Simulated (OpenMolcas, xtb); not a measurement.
# SbF3 (SMILES [F][Sb]([F])[F]): the HOMO–LUMO gap, rung by rung

The species is SbF3 (4 atoms), meant as a singlet with charge 0. As SMILES, `[F][Sb]([F])[F]`. Geometry: a GFN2-xTB relaxation, a rough one for these elements and not checked as a minimum.

```xyz
4

F    -1.5061   -0.3646    0.3514
Sb    0.1504    0.6422    0.5711
F     1.1191   -1.0447    0.4499
F     0.2366    0.7672   -1.3724
```

Quantity: the HOMO–LUMO gap, in eV. The values are calculated.

| level | kind | program | value (eV) | CPU time |
| --- | --- | --- | --- | --- |
| GFN0-xTB | semi-empirical | xtb | 4.45 | – |
| GFN1-xTB | semi-empirical | xtb | 5.91 | – |
| GFN2-xTB | semi-empirical | xtb | 5.25 | – |
| HF/def2-SVP (core potential) | Hartree–Fock | OpenMolcas | 14.19 | 4.7 s |
| BLYP/def2-SVP (core potential) | GGA | OpenMolcas | 5.45 | 14 s |
| M06-2X/def2-SVP (core potential) | hybrid meta-GGA | OpenMolcas | 10.15 | 15 s |
| PBE0/def2-SVP (core potential) | global hybrid | OpenMolcas | 7.75 | 13 s |

The values span 4.45 to 14.19 eV. Orbital gaps aren't excitation energies; they tend to grow with the share of exact exchange. CPU times are rough (shared hosts): they show what a rung costs within a factor of a few.

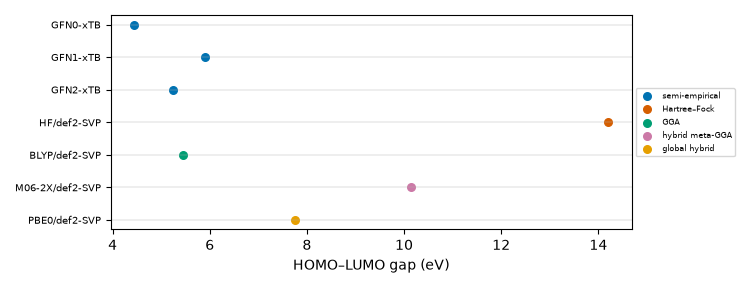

The values of the table, level by level.

Hardware for the timed runs behind this: one thread of Arm Neoverse V1. The machines were shared with other jobs.
